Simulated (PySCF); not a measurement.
```xyz
16

C    -1.1034   -1.4499    0.3223
N    -0.4858   -0.1599    0.0794
Si   -1.5828    1.1764    0.1004
Si    1.1309   -0.1847   -0.5569
N     1.8952    1.2595   -0.0080
O     1.9661   -1.4562    0.0174
H    -1.6631   -1.4317    1.2593
H    -0.3434   -2.2245    0.3851
H    -1.7967   -1.7191   -0.4797
H    -2.6097    1.0201   -0.9411
H    -0.8188    2.3975   -0.1437
H    -2.2314    1.2055    1.4168
H     1.1563   -0.4811   -1.9888
H     1.3924    2.1224   -0.1233
H     2.8545    1.3915   -0.2842
H     2.2322   -1.4568    0.9336
```

Geometry: GFN2-xTB.

The calculation used PBE0/pcSseg-1, SCF density, gas phase, non-relativistic in PySCF 2.14.0.

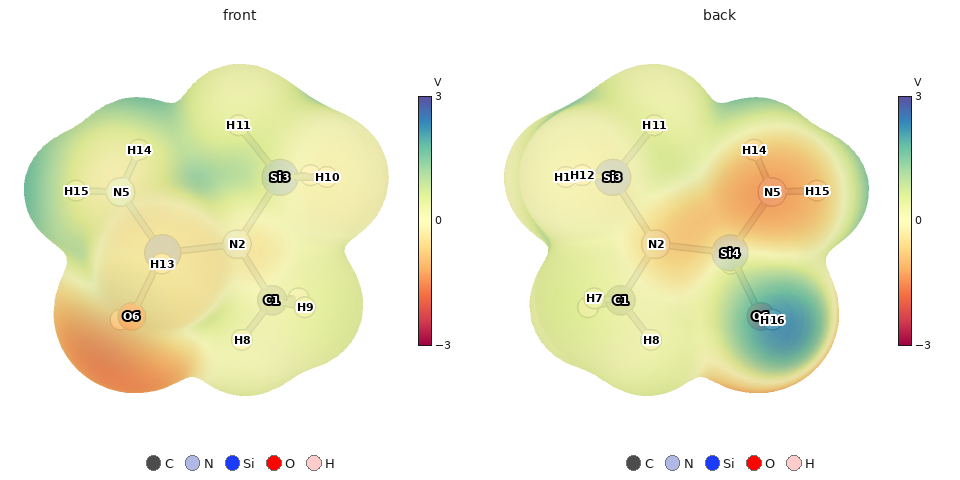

CH₁₀N₂OSi₂. The molecular electrostatic potential painted on the density surface at 0.002 e/bohr³, seen from the front and from behind; red is negative and blue positive.

**Describe the electrostatic potential map.**

The most negative region (about −1.6 V, or −37 kcal/mol for a unit charge) lies over O6, the most positive (about +2.2 V, or +51 kcal/mol for a unit charge) over H16. O6 is a likely acceptor of a hydrogen bond.

**What dipole moment does the calculation give?**

Its dipole moment is 1.14 D.

Cost: the PBE0/pcSseg-1 NMR shielding run behind this (16 atoms in its input) took 49 s of wall time on one thread of Arm Neoverse N1, with a peak memory of 0.75 GiB. The host was shared with other jobs, which can slow a run.
